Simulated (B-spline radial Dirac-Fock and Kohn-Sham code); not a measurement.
Neutral dubnium, O6 (5f5/2) edge at 32.5 eV (a computed orbital energy). Level of theory: the first Born approximation on oscillator strengths in a Dirac–Hartree–Slater potential with a Latter tail, continuum alone (no white lines or fine structure); calculated with a radial B-spline solver.

What should this plot look like? Energy-differential cross section of an inner-shell edge in electron energy loss, for the beam voltage and collection angle in the key.

The spectrum shows a delayed maximum about 80 eV above the edge: 1900 b/eV just above threshold, 4900 b/eV at most and 86 b/eV 300 eV higher, for 100 kV, 100 mrad. Integrated over the first 100 eV that is 345000 b. For 200 kV, 100 mrad the peak is 3300 b/eV.

The result:

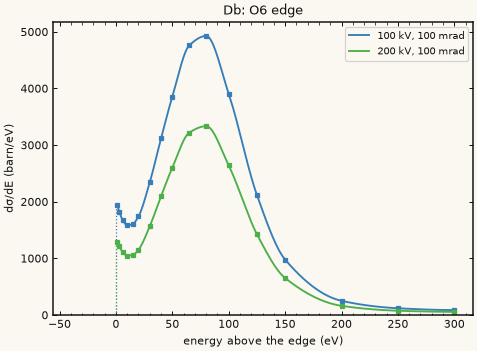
